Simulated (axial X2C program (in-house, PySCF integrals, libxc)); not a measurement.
## KSi⁻: relativistic diatomic calculation

- system: KSi⁻, single determinant with Ω = 2 (not the lowest found).
- method: PBE0, two-component X2C with atomic mean-field Coulomb and Gaunt terms, K dyall-acv3z, Si dyall-av3z (cores contracted) (axial X2C program (in-house, PySCF integrals, libxc))

**The input**
```
{"zs": [19, 14], "q": -1, "bas": ["dyall-acv3z", "dyall-av3z"], "levels": ["PBE0", "HF", "BP86"], "cc": true, "r0": 3.12, "thr": -2.0, "nmax": 90, "npts": 10, "nst": 2, "ntry": 6}
```

The line is the task of a batch: nuclear charges, charge, bases, the levels to run, a first guess of the distance and further settings. This report covers PBE0 with spin-orbit coupling. The log is that of the reference distance 3.249 Å, started from orbitals converged before.

Launched within a batch (the task file carries these settings):
```bash
python <driver script> task.json out
```

**Output**
```
two-component X2C + atomic mean field  PBE0
basis functions 169  fitting functions 743  grid points 5084
iter        total energy     max residual
   1       -891.871059490     8.74e-05
   2       -891.871059526     2.27e-05
   3       -891.871059547     5.10e-05
   4       -891.871059548     4.69e-06
converged
one-electron -1320.18781009  Coulomb 439.55786142  exact exchange -13.34321399  xc functional -41.07178884  nuclear repulsion 43.32445002  atomic mean-field constant -0.15055807
```

**The points of the curve**

```tsv
R (Å)	E (hartree)	dipole (D; origin at the first atom, positive when the second is positive)	highest filled (eV)	lowest empty (eV)
2.827	−891.864196	−0.46	0.35	1.14
2.957	−891.868190	−1.42	0.32	1.15
3.054	−891.869894	−2.15	0.30	1.16
3.151	−891.870785	−2.88	0.28	1.17
3.249	−891.871060	−3.60	0.25	1.17
3.363	−891.870814	−4.45	0.22	1.17
3.476	−891.870131	−5.28	0.19	1.18
3.623	−891.868839	−6.36	0.15	1.18
3.801	−891.866900	−7.66	0.09	1.18
```

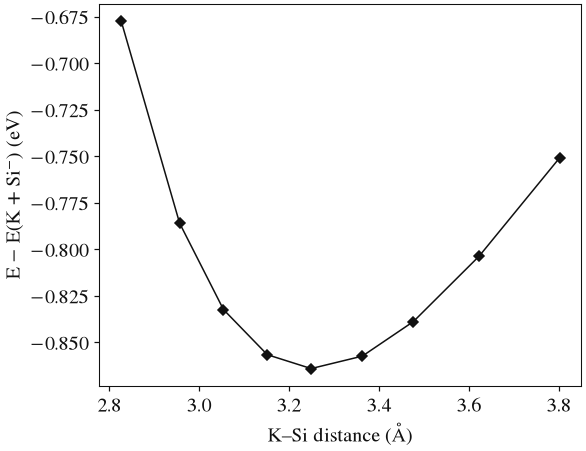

Figure 1. Energy at 9 bond lengths, for one set of occupations held fixed; the line joins the points. A polynomial of degree 6 through 9 points gives rₑ = 3.254 Å, ωₑ = 146.3 cm⁻¹, ωₑxₑ = 1.0 cm⁻¹ and Bₑ = 0.09775 cm⁻¹. The minimum lies 0.86 eV below K + Si⁻, each computed as one determinant at the same level.

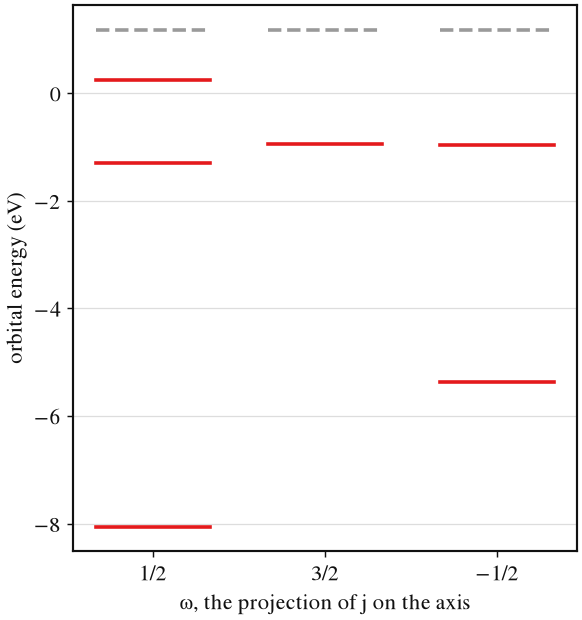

Figure 2. Orbital energies near the frontier at 3.25 Å, filled (solid) and empty (dashed). The highest filled spinor (1/2; 60 % K s, 30 % K p) lies at 0.25 eV, the lowest empty one (1/2; 76 % K p, 23 % K s) at 1.17 eV. A filled level above zero is held only by the finite basis .

**Results in brief**

- outcome: converged; a filled level lies above zero
- bond length rₑ: 3.254 Å
- ωₑ: 146.3 cm⁻¹
- energy at the minimum: −891.87106 hartree
- depth below the fragments: 0.86 eV
- hardware: 1 thread of Intel Xeon (Granite Rapids), 128 GiB of memory available, shared host
- wall time: 7.6 s
- peak memory: 0.89 GiB

**Notes**

The highest filled level (PBE0, up to 0.35 eV) lies above zero. That is common for anions, where the functional's self-interaction leaves the outer electrons unbound; only the finite basis holds them, so such levels depend on it. Caveats: 9 of the 10 points asked for were kept.
